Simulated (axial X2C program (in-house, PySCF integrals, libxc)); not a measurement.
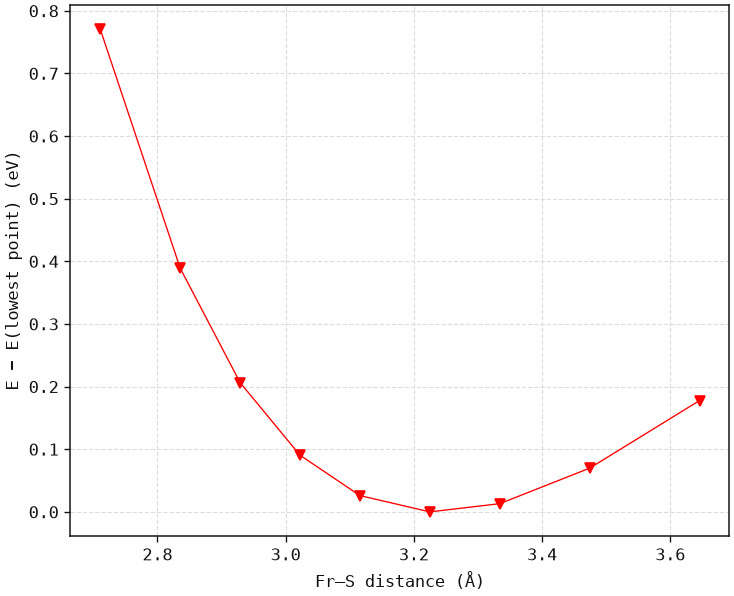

Energy at 9 bond lengths, for one set of occupations held fixed; the line joins the points. A polynomial of degree 6 through 8 points gives rₑ = 3.237 Å, ωₑ = 174.7 cm⁻¹, ωₑxₑ = 0.55 cm⁻¹ and Bₑ = 0.05752 cm⁻¹. The minimum lies 1.48 eV below Fr + S, each computed as one determinant at the same level.

# FrS: relativistic diatomic calculation

FrS, single determinant with M_S = 1/2 and |Λ| = 1. Computed at this level: HF, spin-free X2C-1e, Fr dyall-cv3z, S dyall-av3z (cores contracted) (axial X2C program (in-house, PySCF integrals, libxc)).

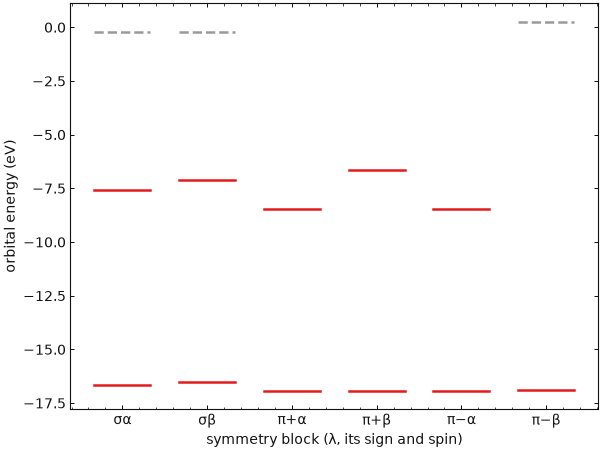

Orbital energies near the frontier at 3.12 Å, filled (solid) and empty (dashed); a label such as π−α means λ = −1 and α spin. The highest filled orbital (π+β; 93 % S p, 5 % Fr d) lies at −6.66 eV, the lowest empty one (σα; 70 % Fr s, 29 % Fr p) at −0.23 eV.

These pictures come from the run below.

### The input
```
{"zs": [87, 16], "q": 0, "bas": ["dyall-cv3z", "dyall-av3z"], "levels": ["PBE0", "HF", "BLYP"], "cc": true, "r0": 3.12, "thr": -2.0, "nmax": 90, "npts": 10, "nst": 2, "ntry": 6}
```

The line is the task of a batch: nuclear charges, charge, bases, the levels to run, a first guess of the distance and further settings. This report covers HF without spin-orbit coupling. The log is that of the reference distance 3.116 Å.

The run was one of a batch that the task file lists, launched with:
```bash
python <driver script> task.json out
```

### Output
```
spin-free X2C-1e  HF
basis functions 243  fitting functions 1243  grid points 5086
iter        total energy     max residual
   1     -24657.459831278     7.57e-01
   2     -24657.493829875     1.12e-02
   3     -24657.494426511     9.98e-03
   4     -24657.494489861     1.93e-03
   5     -24657.494501345     1.07e-03
   6     -24657.494503564     4.55e-04
   7     -24657.494503932     5.07e-05
   8     -24657.494503978     4.92e-05
   9     -24657.494503988     1.33e-05
  10     -24657.494503989     3.43e-06
  11     -24657.494503989     3.15e-06
  12     -24657.494503989     4.89e-07
converged
one-electron -34079.91887709  Coulomb 9643.51586244  exact exchange -457.48901104  xc functional 0.00000000  nuclear repulsion 236.39752169
correlated 15  virtual 295  natural virtual 90  E(MP2) -0.308019965  MP2 remainder -0.017651958
iter   CCSD correlation   residual
   1     -0.315554297   1.01e-01
   2     -0.322977098   3.12e-02
   3     -0.323395489   8.75e-03
   4     -0.323418655   3.77e-03
   5     -0.323429835   1.30e-03
   6     -0.323428894   4.51e-04
   7     -0.323429093   1.35e-04
   8     -0.323429732   3.97e-05
   9     -0.323429443   1.36e-05
  10     -0.323429370   5.15e-06
  11     -0.323429326   1.74e-06
  12     -0.323429319   5.73e-07
(T) -0.011616304778559327  T1 0.0094  D1 0.0186  max T2 0.057
```

### The points of the curve

```csv
R (Å),E (hartree),"dipole (D; origin at the first atom, positive when the second is positive)",highest filled (eV),lowest empty (eV)
2.711,−24657.467146,−8.52,−7.18,−0.06
2.836,−24657.481167,−9.35,−7.09,−0.11
2.929,−24657.487874,−9.93,−6.94,−0.15
3.022,−24657.492136,−10.51,−6.79,−0.19
3.116,−24657.494504,−11.06,−6.66,−0.23
3.225,−24657.495458,−11.70,−6.52,−0.28
3.334,−24657.494977,−12.32,−6.40,−0.32
3.474,−24657.492894,−13.12,−6.24,−0.38
3.646,−24657.488927,−14.07,−6.08,−0.45
```

### Results in brief

- outcome: converged
- bond length rₑ: 3.237 Å
- ωₑ: 174.7 cm⁻¹
- energy at the minimum: −24657.49547 hartree
- depth below the fragments: 1.48 eV
- largest ⟨S²⟩ along the curve: 0.76
- hardware: 1 thread of Arm Neoverse V1, 24 GiB of memory available, shared host
- wall time: 11 s
- peak memory: 1.1 GiB

### Remarks

Hartree–Fock lacks correlation, so it usually binds too weakly. Caveats: 9 of the 10 points asked for were kept.
